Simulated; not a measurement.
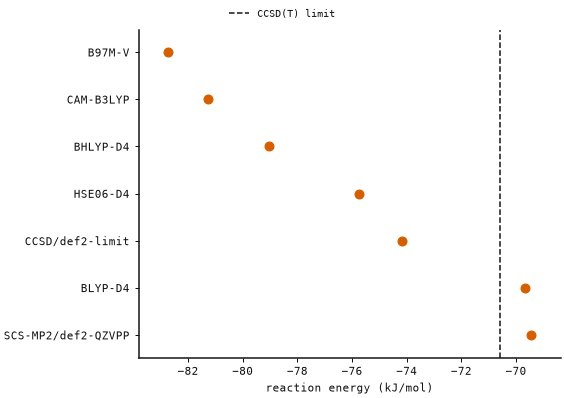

Electronic reaction energy of C₂H₆Cl₂FHfN (C[N](C)[Hf]([F])([Cl])[Cl]) + HCl (Cl) → HfCl₃F ([F][Hf]([Cl])([Cl])[Cl]) + C₂H₇N (CNC) (SMILES in brackets) at several levels (functionals in def2-TZVPP unless a basis is named), isolated molecules at PBE0-D4 triple-zeta geometries, minima by their frequencies, no zero-point or thermal terms. The line is frozen-core CCSD(T) at the basis limit (MP2 extrapolated from triple and quadruple zeta, plus CCSD(T) less MP2 in a smaller set). No dispersion term is added to CAM-B3LYP. The distance of SCS-MP2/def2-QZVPP to the limit includes basis error. Core potentials past Kr. The limit lies 6.4 kJ/mol from CCSD(T)/def2-TZVPP, so the line itself is uncertain by a part of that.

### Which level comes closest to the line (CCSD(T) limit), and which misses most?

Closest BLYP-D4 (−69.7 kJ/mol), against −70.6 kJ/mol; farthest B97M-V (−82.7 kJ/mol).

### What do zero-point energy and temperature add?

Zero-point change 14.1 kJ/mol; at 298.15 K and 1 bar the CCSD(T) limit plus thermal terms gives an enthalpy of reaction of −60.6 and a free energy of −62.2 kJ/mol (harmonic PBE0-D4 modes, ideal gas).

Caveats: outer-core shells are correlated without core-valence functions, which makes the correlated values less sure; spin-orbit coupling is left out, and with Hf it can shift these values; one conformer of each flexible molecule.
